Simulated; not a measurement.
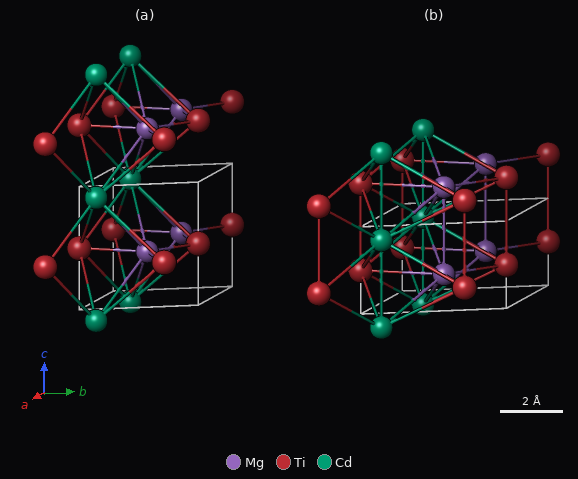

The structure of crystalline MgTiCd (a generated structure, set up in P-6m2) (coarse preliminary run) before (left) and after (right) a relaxation, at one scale.

Style: ball-and-stick. Shown: the cell of the calculation, repeated 2 × 1 × 2 with one cell outlined, slightly off an axis.

Level of theory: DFT PBE, scalar-relativistic, plane waves, PAW. Set-up: plane-wave cutoff 420 eV; k-point mesh 6 × 6 × 4; occupations gaussian; smearing width 0.1 eV; no spin polarisation; cell and atoms relaxed; force threshold 0.04 eV/Å; at most 70 steps.

Q: Describe what moved and what it gained.

A: No atom moves by more than 0.005 Å relative to the cell. The volume changes by +6.6 %, with a = b 3.998 → 4.902 Å (+22.6 %), c 4.069 → 2.886 Å (−29.1 %). Near-neighbour distances that change, for instance: Mg–Mg 4.069 → 2.886 Å, Cd–Cd 4.069 → 2.886 Å, Ti–Ti 4.069 → 2.886 Å, Mg–Ti 2.308 → 2.830 Å. The space group stays P-6m2 (No. 187). After 11 accepted moves (13 points after the start) the energy has fallen by 987 meV per atom. All forces vanish by symmetry, so only the cell relaxes. The pressure goes from 16.30 to 0.08 GPa. The SCF was repeated twice at an unchanged geometry on a basis and grid sized afresh for the cell, which shifted the energy by 31.0 meV per atom at most. The run took 50 s on 1 thread of Arm Neoverse V1, on a shared host, peak memory 0.35 GiB.

Limits of the set-up: the k-point mesh may be coarse for a cell with partly filled bands.
